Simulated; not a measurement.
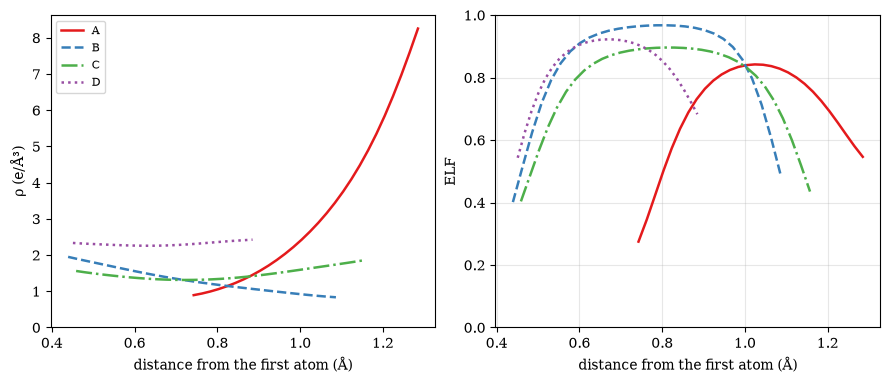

C2H3ClF2Si (SMILES F[SiH](F)/C=C/Cl). Electron density and ELF along straight lines between neighbouring atoms. The curves leave out the atomic cores.

Geometry: B3LYP/6-31G*.

All numbers below come from isolated molecule in a Gaussian basis; Kohn-Sham density functional theory, functional PBE0.

```json
{"atom": "C", "x (Å)": "-0.7346", "y (Å)": "1.8721", "z (Å)": "1.5114"}
{"atom": "C", "x (Å)": "-1.1833", "y (Å)": "2.9973", "z (Å)": "0.9491"}
{"atom": "Cl", "x (Å)": "-0.1991", "y (Å)": "4.4140", "z (Å)": "0.6757"}
{"atom": "F", "x (Å)": "-3.3171", "y (Å)": "0.8787", "z (Å)": "1.1482"}
{"atom": "F", "x (Å)": "-2.0734", "y (Å)": "0.1079", "z (Å)": "3.2891"}
{"atom": "Si", "x (Å)": "-1.8840", "y (Å)": "0.4406", "z (Å)": "1.7299"}
{"atom": "H", "x (Å)": "-1.4465", "y (Å)": "-0.7993", "z (Å)": "1.0572"}
{"atom": "H", "x (Å)": "0.3056", "y (Å)": "1.8108", "z (Å)": "1.8276"}
{"atom": "H", "x (Å)": "-2.2036", "y (Å)": "3.1384", "z (Å)": "0.6088"}
```

Question: Which curve belongs to which contact (C–C, C–Cl, C–Si and Si–F)? The first atom named is at distance zero.

Answer: Curve A: Si–F (1.61 Å): ρ at the midpoint is about 1.1 e/Å³; the ELF peaks at about 0.85 in the valence shell of F, 0.6 Å from its nucleus, and is about 0.50 at the midpoint. Curve B: C–Si (1.85 Å): ρ at the midpoint is about 1 e/Å³; the ELF peaks at about 0.95 between the atoms, as expected for a shared electron pair. Curve C: C–Cl (1.75 Å): the density is about 1.4 e/Å³ at the midpoint; the ELF peaks at about 0.90 between the atoms, as expected for localised, covalent bonding. Curve D: C–C (1.34 Å): ρ is about 2.3 e/Å³ halfway; the ELF peaks at about 0.90 between the atoms; a short, multiple covalent bond.

Cost: the run behind this (9 atoms in its input) needed 2.8 s of wall time on 2 threads of Intel Xeon 6975P-C (Granite Rapids). Launch command: `dft run input.yaml --threads 2 --pin off --max-ram 4350MiB --events-out events.jsonl --progress --plain --runs-dir runs`. The host was shared, and the program was a development build.
